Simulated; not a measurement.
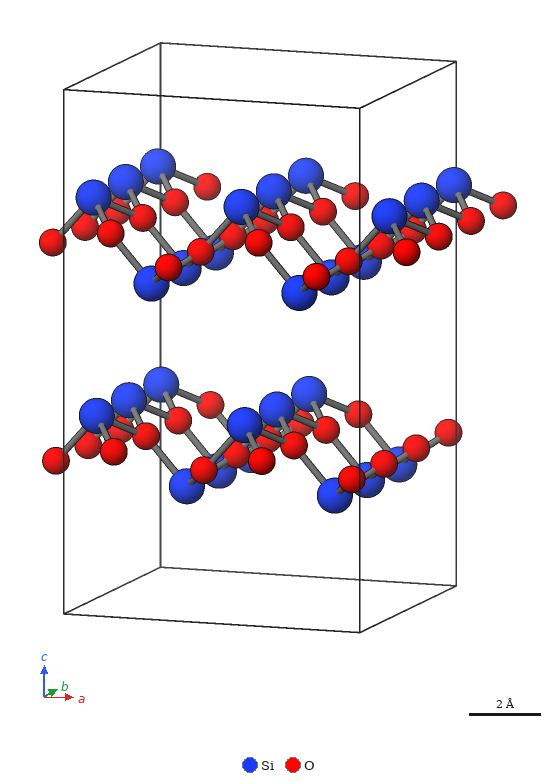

**Figure 1.** The structure (ball-and-stick view of the 2 × 3 repeat of the cell, with the vacuum cut short, seen slightly off an axis; bonded neighbours outside the cell are drawn too). Near neighbours in the crystal (not all of them lie inside the picture): Si has 3 O at 1.83 Å; O has 3 Si at 1.83 Å.

Run report: SiO, single-point calculation

SiO (slab, 8 atoms in the cell), set up with DFT, PBE, dispersion d3bj, plane waves, PAW, PAW set soft_1.

Input
```yaml
crystal:
  lattice:
    - [4.434821869, 0.0, 0.0]
    - [0.0, 2.6747403133, 0.0]
    - [0.0, 0.0, 21.7143829628]
  atoms:
    - { symbol: Si, position: [0.1679831653, 0.25, 0.3042771923] }
    - { symbol: Si, position: [0.6679831653, 0.75, 0.207235914] }
    - { symbol: O, position: [0.3920168347, 0.75, 0.2699174903] }
    - { symbol: O, position: [-0.1079831653, 0.25, 0.241595616] }
    - { symbol: Si, position: [0.0013164986, -0.0833333333, 0.576317687] }
    - { symbol: Si, position: [0.5013164986, 0.4166666667, 0.4792764086] }
    - { symbol: O, position: [0.225350168, 0.4166666667, 0.5419579849] }
    - { symbol: O, position: [-0.274649832, -0.0833333333, 0.5136361106] }
basis:
  ecutwfc: "400 K"
kpoints:
  mp_grid: { grid: [6, 10, 1] }
hamiltonian:
  xc: pbe
  pseudopotentials: { kind: paw, paw: { folder: soft_1 } }
  dispersion: d3bj
scf:
  occupations: { method: gaussian, width: 0.05 }
  max_iter: 50
output:
  forces: true
  eigenvalues: true
efield:
  axis: 3
  dipole_correction: true
  ramp_width: 0.04
```

Run on 1 thread of Arm Neoverse V2, 24 GiB of memory available, shared host.

Launched with:
```bash
dft run input.yaml --threads 1 --pin off --max-ram 3072MiB --backend cpu --events-out ev --progress --plain --runs-dir out
```

The program's output
```
Error: inconsistent input (basis.ecutwfc, kpoints): the smallest per-k basis holds n_pw = 0 plane waves (k-point 1, counted from 0 among those solved) but the deck needs at least 21 band(s) per channel, and no run solves more bands than the smallest per-k basis has plane waves; raise basis.ecutwfc until the smallest per-k basis, which caps the automatic band count, holds at least 21 plane waves
```

What the run reported

```csv
quantity,value
outcome,refused by the program
```

This input holds a deliberate fault: a cutoff in the wrong unit (`basis.ecutwfc`). The program refused the input: “inconsistent input (basis.ecutwfc, kpoints): the smallest per-k basis holds n_pw = 0 plane waves (k-point 1, counted from 0 among those solved) but the deck needs at least 21 band(s) per channel, and no run solves more bands than the smallest per-k basis has plane waves …”

The run behind this (8 atoms in its input) lasted 0.04 s of wall time on one thread of Arm Neoverse V2. The machine was shared with other jobs. The program was a development build.
